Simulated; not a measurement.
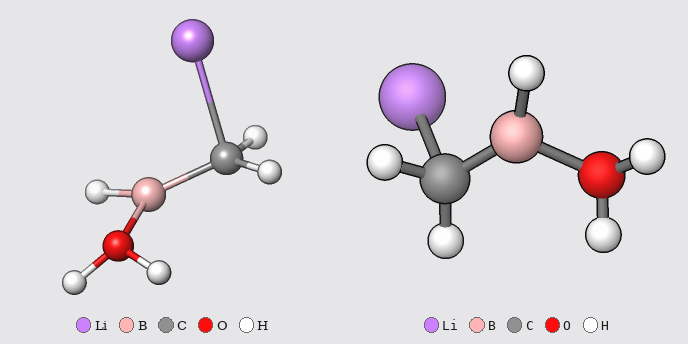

The same structure drawn twice, from different directions.

The species has charge +1 and is a spin singlet. Computed geometry: PBE-D4/def2-SVP optimisation. No frequency run is at hand to confirm it as a minimum.

Q: Count the atoms of each element.

A: CH₅BLiO⁺, 9 atoms: 1 carbon, 5 hydrogen, 1 boron, 1 lithium and 1 oxygen.

Q: Count the bonded pairs by element.

A: 2 O–H, 2 C–H, 1 C–B, 1 B–H, 1 C–Li, 1 B–O. Sticks follow a distance rule.

The calculation behind this (9 atoms in its input) needed 38 s on 2 threads of Arm Neoverse V2. The host was shared, and the program was a development build.
